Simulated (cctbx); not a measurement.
# Structure factors of CsPbBr₃: free atoms against the crystal

CsPbBr₃ (space group Pm3̄m, No. 221); a = 5.969 Å. Static structure factors of the conventional cell, from a PBE density from GPAW (a 450 eV cutoff and 3 × 3 × 3 k-points), are set against those of free spherical atoms at the same places. The cell and the atoms were relaxed with PBE first.

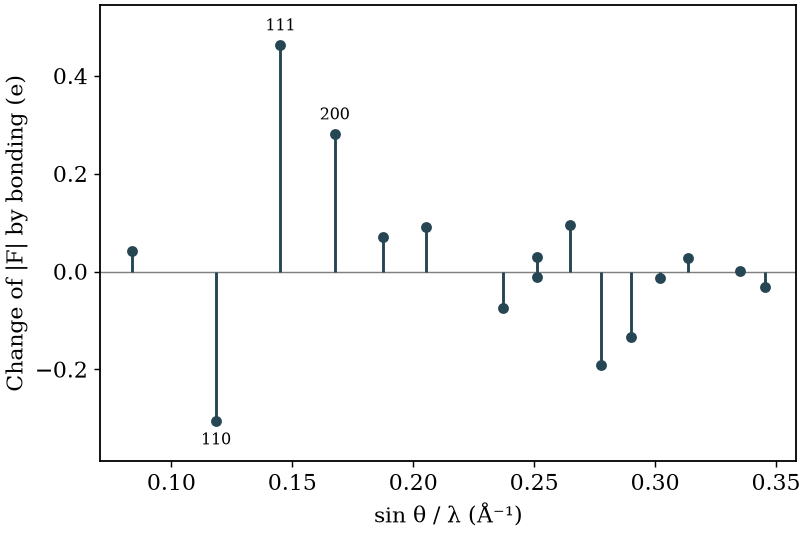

Among the reflections shown the largest change is on 111: |F| goes from 64.68 to 65.14 e, a change of +0.7 %.

| reflection | d (Å) | free atoms (e) | crystal (e) | change (e) |
| --- | --- | --- | --- | --- |
| 100 | 5.969 | 60.16 | 60.20 | 0.042 |
| 110 | 4.221 | 93.95 | 93.64 | −0.306 |
| 111 | 3.446 | 64.68 | 65.14 | 0.463 |
| 200 | 2.985 | 206.06 | 206.34 | 0.281 |
| 210 | 2.670 | 54.12 | 54.19 | 0.070 |
| 211 | 2.437 | 85.12 | 85.21 | 0.092 |
| 220 | 2.110 | 186.63 | 186.56 | −0.074 |
| 221 | 1.990 | 50.36 | 50.35 | −0.012 |

Unless a measurement is named, the values are calculated.

Measured cost of this study's runs, whether or not they are used above (CsPbBr3), on shared hosts:

| program | run | level | atoms | k-mesh | cutoff | hardware | wall time |
| --- | --- | --- | --- | --- | --- | --- | --- |
| GPAW | SCF and density | PBE | 5 | 3×3×3 | 450 eV | 4 MPI ranks of Intel Xeon Platinum 8581C at 2.10GHz (Emerald Rapids) | 7.3 s |
| cctbx | structure factors | – | – | – | – | 1 thread of Intel Xeon Platinum 8581C at 2.10GHz (Emerald Rapids) | 0.25 s |

Each time is that of one step. Some steps read the files of earlier runs, which need not all be listed here.
